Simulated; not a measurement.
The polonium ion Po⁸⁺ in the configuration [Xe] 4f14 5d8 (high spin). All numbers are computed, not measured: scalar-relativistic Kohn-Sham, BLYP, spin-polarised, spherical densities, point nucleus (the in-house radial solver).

```
Z 84
configuration [Xe] 4f14 5d8 6s0 6p0
relativity scalar-relativistic
functional b88,lyp
spin polarised
nucleus point
c 137.035999084
```

Wanted: the electron density ρ(r) on a logarithmic scale.

The density falls from 1.5×10⁶ electrons/bohr³ at the inner end (r = 0.00060 bohr) to 0.001 at r = 2.52 bohr, a common measure of the size of an atom or ion. The steps in the slope mark the shells; the radial density has its minima at 0.020, 0.085 and 0.24 bohr.

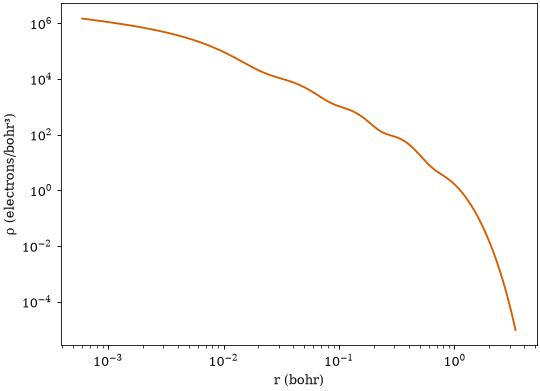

The run behind this took 0.29 s of wall time on one thread (processor not recorded).
